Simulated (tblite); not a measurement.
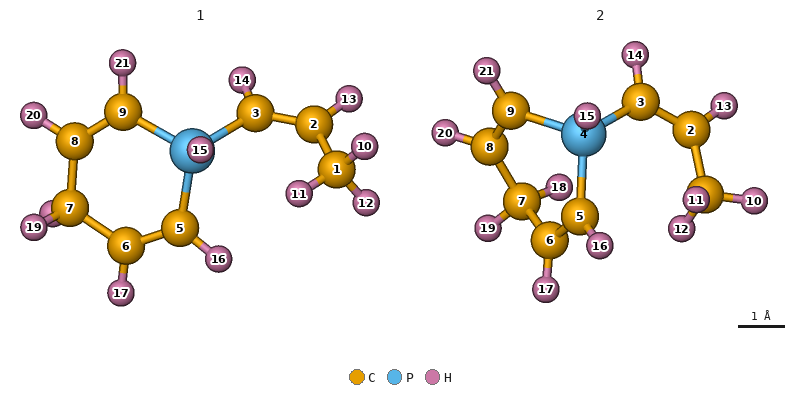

Two geometries of C$_{8}$H$_{12}$P (charge +1), drawn at one scale. One is the start of a relaxation, the other its converged end. Style: ball-and-stick. Shown face on.

Computed with tblite, GFN2-xTB geometry optimisation, gas phase. 

**Which geometry has the lower energy?**

Structure 1 is the relaxed one. After 204 geometry steps the energy has fallen by 55.6 kJ/mol. H18 moves most after the best rigid fit: 2.40 Å. By element the largest moves are H 2.40 Å, C 1.21 Å, P 0.72 Å. Near-neighbour distances that change, for instance: C1–C2 1.519 → 1.477 Å, P4–H15 1.425 → 1.385 Å, C3–P4 1.758 → 1.790 Å, C5–C6 1.361 → 1.333 Å. Bond angles that change, for instance: C2–C3–H14 114.6° → 121.8°, P4–C9–C8 114.5° → 121.5°, C7–C8–H20 121.1° → 114.3°. Groups turn about C3–P4 by about 50°, C7–C8 by about 50°, C6–C7 by about 45°.

Cost: the GFN2-xTB geometry optimisation behind this (21 atoms in its input) took 2.8 s of wall time on one thread of Arm Neoverse N1, with a peak memory of 0.18 GiB. The host was shared with other jobs, which can slow a run.
